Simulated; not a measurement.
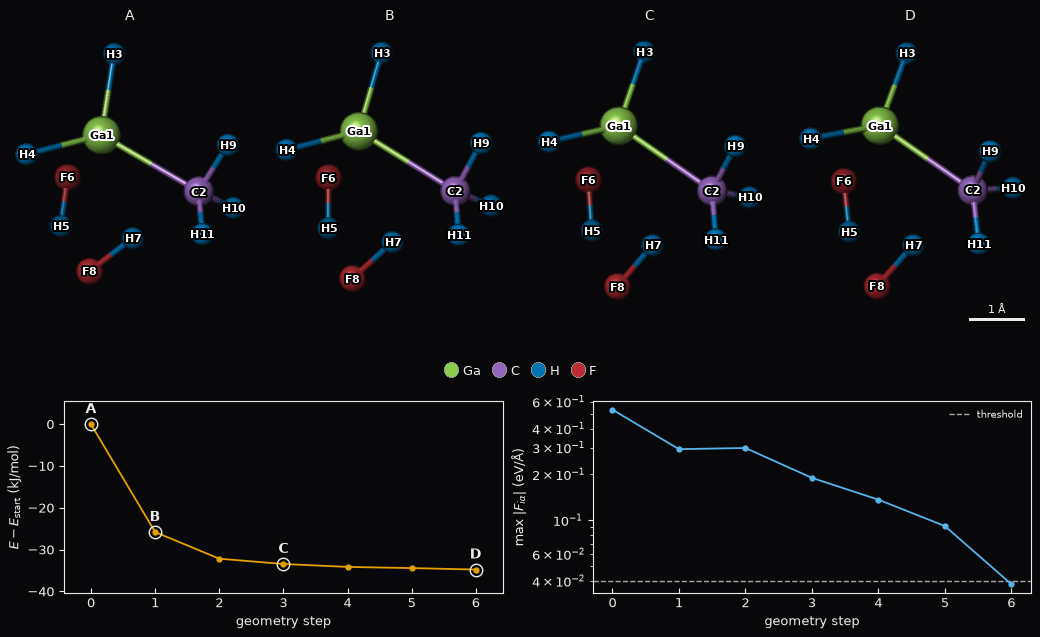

Frames of a constrained relaxation of CH7F2Ga, marked on the history of the run. A ball-and-stick model, seen at a tilt.

The reaction that was planned forms Ga1–F6, H5–F8, C2–H7 and breaks Ga1–C2, H5–F6, H7–F8 (atoms numbered from 1 in input order).

These are results of RKS PBE0-D4/def2-SVP, not measurements. Settings: held fixed: the distance between atoms 1 (Ga) and 6 (F), the distance between atoms 5 (H) and 8 (F), the distance between atoms 2 (C) and 7 (H), the distance between atoms 1 (Ga) and 2 (C), the distance between atoms 5 (H) and 6 (F), the distance between atoms 7 (H) and 8 (F), counting from 1; force threshold 0.04 eV/Å; at most 150 steps.

> What happens along the run?

H9 moves most after the best rigid fit: 0.44 Å. By element the largest moves are H 0.44 Å, F 0.31 Å, Ga 0.18 Å, C 0.12 Å. Near-neighbour distances that change, for instance: Ga1–F8 2.524 → 2.963 Å, Ga1–H7 1.971 → 2.269 Å, C2–H11 1.100 → 1.107 Å, Ga1–H3 1.555 → 1.562 Å. Bond angles that change, for instance: H3–Ga1–H4 116.9° → 128.7°, Ga1–C2–H11 124.6° → 132.1°, Ga1–C2–H9 97.7° → 91.1°. Among other motions, groups turn about Ga1–C2 by about 30°. After 6 geometry steps the energy has fallen by 34.8 kJ/mol. Largest force component left free by the constraints: 0.53 eV/Å at the start, 0.038 eV/Å at the end. Cost: 8 s on 8 threads of Arm Neoverse V2, on a shared host. From step 0 to 1: H4 moves most (0.20 Å), energy −25.8 kJ/mol. From step 1 to 3: H and F atoms move most (0.18 Å), energy −7.64 kJ/mol. From step 3 to 6: H9 moves most (0.21 Å), energy −1.33 kJ/mol.
